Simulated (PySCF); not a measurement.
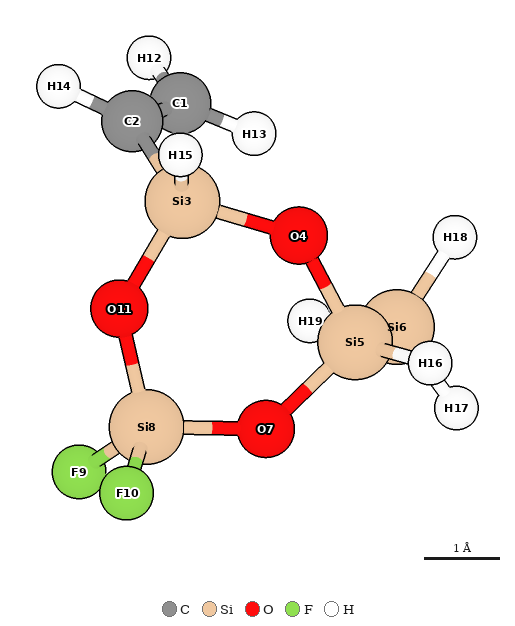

The input geometry (ball-and-stick view, seen at a tilt; atoms are numbered from 1 in the order of the input).

# C$_{2}$H$_{8}$F$_{2}$O$_{3}$Si$_{4}$: single-point calculation

- system: C$_{2}$H$_{8}$F$_{2}$O$_{3}$Si$_{4}$, SMILES C=C[Si@@H]1O[Si@H]([SiH3])O[Si](F)(F)O1
- method: B3LYP/6-31G* single-point energy, gas phase (PySCF 2.14.0)

The geometry comes from this level: GFN1-xTB.

### The program's output
```
coarse grid: 19064 points
cycle   1  E = -1664.4483825738  dE =  1.501e+00  |g| = 1.457e+00  |ddm| = 4.315e+00
cycle   2  E = -1663.8838226636  dE =  5.646e-01  |g| = 2.258e+00  |ddm| = 2.772e+00
cycle   3  E = -1664.8269228819  dE = -9.431e-01  |g| = 1.948e-01  |ddm| = 1.891e+00
cycle   4  E = -1664.8339161145  dE = -6.993e-03  |g| = 8.359e-02  |ddm| = 2.367e-01
cycle   5  E = -1664.8350759195  dE = -1.160e-03  |g| = 2.104e-02  |ddm| = 6.347e-02
cycle   6  E = -1664.8351747156  dE = -9.880e-05  |g| = 5.548e-03  |ddm| = 2.205e-02
cycle   7  E = -1664.8351804384  dE = -5.723e-06  |g| = 1.535e-03  |ddm| = 5.179e-03
final grid: 169928 points
cycle   8  E = -1664.7228889654  dE = -1.506e-05  |g| = 4.178e-03  |ddm| = 1.992e-02
cycle   9  E = -1664.7228862332  dE =  2.732e-06  |g| = 5.514e-03  |ddm| = 8.346e-03
cycle  10  E = -1664.7228932483  dE = -7.015e-06  |g| = 7.943e-04  |ddm| = 4.702e-03
cycle  11  E = -1664.7228934072  dE = -1.589e-07  |g| = 2.162e-04  |ddm| = 8.846e-04
cycle  12  E = -1664.7228934178  dE = -1.062e-08  |g| = 5.573e-05  |ddm| = 2.036e-04
cycle  13  E = -1664.7228934184  dE = -5.639e-10  |g| = 2.055e-05  |ddm| = 6.038e-05
```

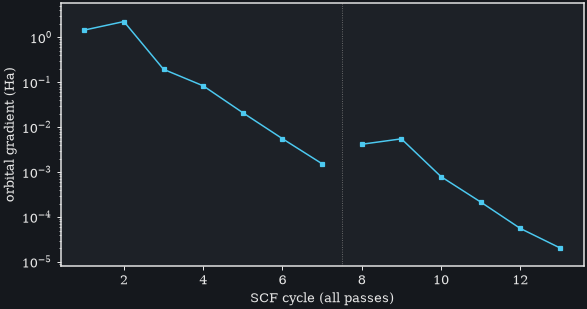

Convergence of the self-consistent field: orbital gradient against the SCF cycle. The dotted line marks the change from a coarse to the final integration grid. The first 7 cycles use a coarse grid, the final grid takes over at cycle 8, and the field converges after 13 cycles in all.

```
converged SCF energy = -1664.7228934184
```

This output came from the following input.

### Input
```
{"job": {"xc": "B3LYP", "basis": "6-31G*", "kind": "sp"}, "charge": 0, "multiplicity": 1}
C      1.979540    -1.833008    -0.016533
C      2.259137    -0.787118     0.766518
Si     0.968787     0.340788     1.554054
O     -0.545442    -0.268032     1.232496
Si    -1.831286     0.173880     0.253302
Si    -1.906348    -1.345007    -1.514259
O     -1.402775     1.700380    -0.288710
Si    -0.076591     2.667091    -0.135370
F      0.559776     2.985477    -1.540488
F     -0.452216     4.058879     0.498616
O      0.975396     1.837737     0.821083
H      2.746031    -2.455470    -0.466940
H      0.961075    -2.125255    -0.256421
H      3.321929    -0.595704     0.936094
H      1.120758     0.539234     2.970508
H     -2.966678     0.379208     1.137001
H     -3.040879    -1.240682    -2.438401
H     -1.937500    -2.757143    -1.116612
H     -0.742519    -1.266005    -2.403399
```

The first line tells a small driver script what to run in PySCF; the rest is the geometry in Å.

Command:
```bash
OMP_NUM_THREADS=1 python <driver script> task.json out
```

### Results in brief

- outcome: converged
- total energy: −1664.722893 hartree
- HOMO: −7.85 eV
- LUMO: −0.74 eV
- dipole moment: 2.39 D
- hardware: 1 CPU thread, shared host
- wall time: 20 s
- peak memory: 0.73 GiB

Hardware: one thread of Arm Neoverse V2. The machine was shared with other jobs.
